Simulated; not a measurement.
## Electronic structure of CH$_{6}$AlNO$_{2}$ in real space

Input

```
crystal:
  periodic: [false, false, false]
  atoms:
    - {symbol: Al, position_ang: [1.172143, -0.442548, 0.875344]}
    - {symbol: N, position_ang: [0.169655, 0.353092, -0.581468]}
    - {symbol: C, position_ang: [-1.274510, 0.567127, -0.554005]}
    - {symbol: O, position_ang: [1.702798, 1.081690, 1.179650]}
    - {symbol: H, position_ang: [0.821842, 1.143479, 0.039460]}
    - {symbol: O, position_ang: [1.168859, -2.069919, 1.305938]}
    - {symbol: H, position_ang: [0.508552, 0.250996, -1.530233]}
    - {symbol: H, position_ang: [-1.568502, 1.396814, -1.201474]}
    - {symbol: H, position_ang: [-1.577818, 0.819700, 0.464305]}
    - {symbol: H, position_ang: [-1.826194, -0.325218, -0.861486]}
    - {symbol: H, position_ang: [0.703175, -2.775114, 0.863970]}
basis:
  gaussian: {orbitals: def2-TZVPP}
hamiltonian: {xc: pbe0, dispersion: d4}
output: {orbitals: {seedname: orbitals}}
```

Launched as:

```sh
dft run in.yaml --threads 4 --pin off --events-out ev --progress --plain --max-ram 9574MiB
```

A transition-state structure; geometry: PBE0-D4/def2-TZVP.

Theory: RKS PBE0-D4/def2-TZVPP.

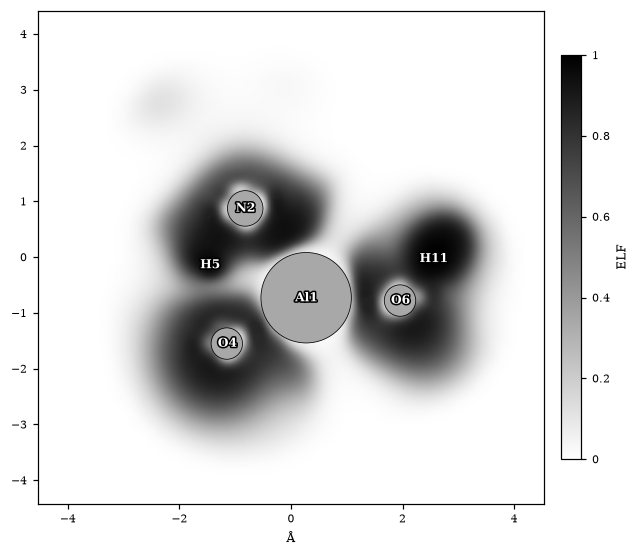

Figure 1. Electron localisation function on the plane of atoms O4, Al1 and O6. Grey discs cover the atomic cores.

Question: Read the bonding off the picture.

Answer: Atoms in the plane: Al, N, O and H.
Al–O (1.64 Å): the ELF peaks at about 0.85 in the valence shell of O, 0.6 Å from its nucleus, and is about 0.45 at the midpoint.
Al–N (1.94 Å): the ELF peaks at about 0.90 in the valence shell of N, 0.7 Å from its nucleus, and is about 0.70 at the midpoint.
O–H (0.95 Å): the ELF climbs to about 1 towards the hydrogen, as it does in any bond to H (an ordinary covalent bond to hydrogen).
Al–O (1.68 Å): the ELF peaks at about 0.85 in the valence shell of O, 0.7 Å from its nucleus, and is about 0.35 at the midpoint.
The ELF also peaks beside O4 and O6, away from the bonds: lone-pair regions.

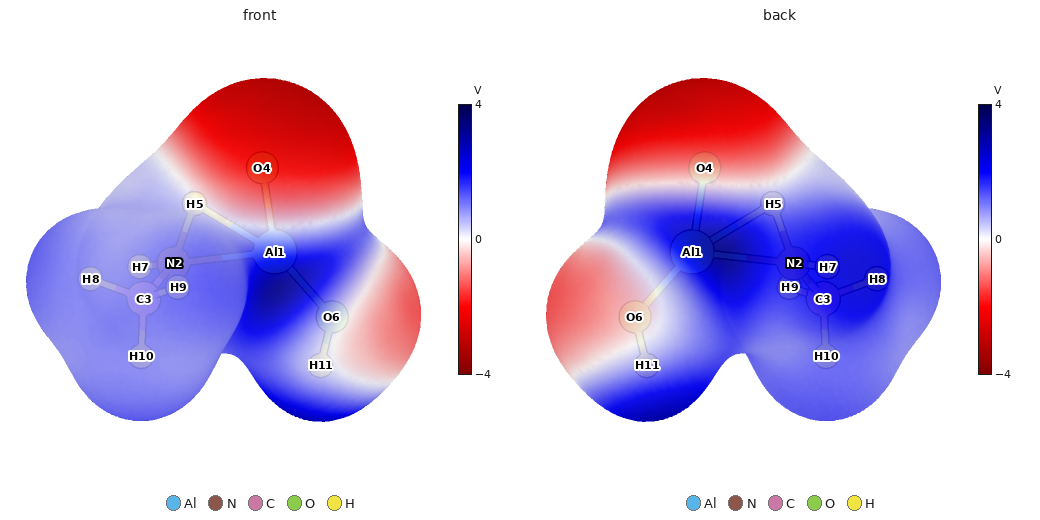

Figure 2. The molecular electrostatic potential painted on the density surface at 0.002 e/bohr³, seen from the front and from behind; red is negative and blue positive.

Question: Describe the electrostatic potential map.

Answer: The most negative region (about −3.0 V) lies over O4, the most positive (about +3.1 V) over Al1. O4 is a likely acceptor of a hydrogen bond.

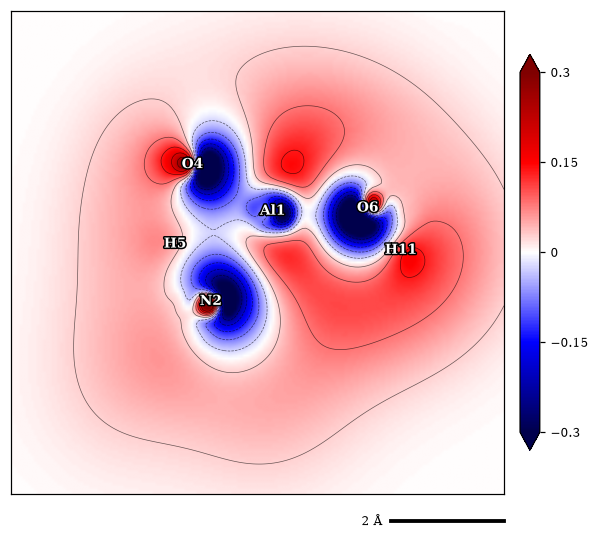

Figure 3. The LUMO on the plane of atoms Al1, N2 and H5 (values in Å⁻³ᐟ²; the overall sign is arbitrary).

Question: What is the character of this orbital?

Answer: It lies mainly on Al1 (about 50 %), O6 (about 10 %), H11 (about 10 %), N2 (about 5 %) and O4 (about 5 %). Its energy is −0.78 eV.

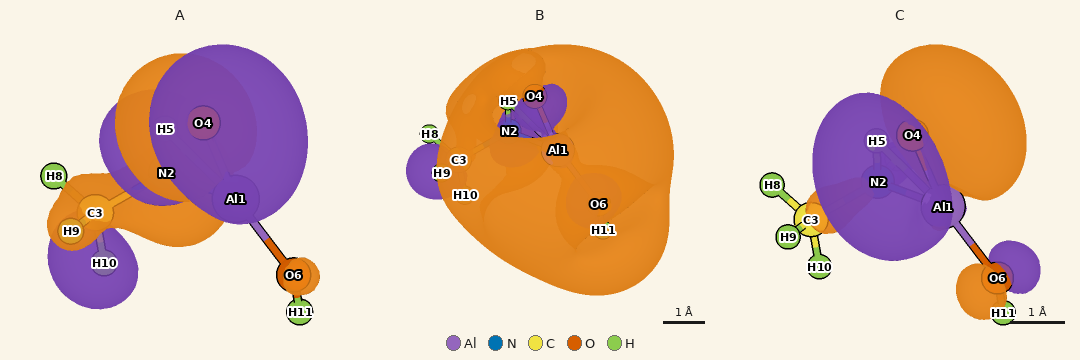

Figure 4. Three frontier orbitals at ±0.05 Å⁻³ᐟ² (orange and purple are the two phases), in no order.

Question: Order the three orbitals by energy and name them.

Answer: C is the HOMO−1 (−7.06 eV). Its weight (Hirshfeld) is mainly on O4 (about 80 %); largely a lone pair of O4. A is the HOMO (−6.67 eV). It lies mainly on O4 (about 65 %) and N2 (about 15 %). B is the LUMO (−0.78 eV). By Hirshfeld shares it lies mainly on Al1 (about 50 %), O6 (about 10 %), H11 (about 10 %), N2 (about 5 %) and O4 (about 5 %).

Question: What is the HOMO–LUMO gap?

Answer: 5.89 eV between the orbital energies.

Timing: the PBE0-D4/def2-TZVPP run behind this (11 atoms in its input) needed 2.8 s (wall time) on 4 threads of Arm Neoverse V1. The host was shared with other jobs. The program was a development build.
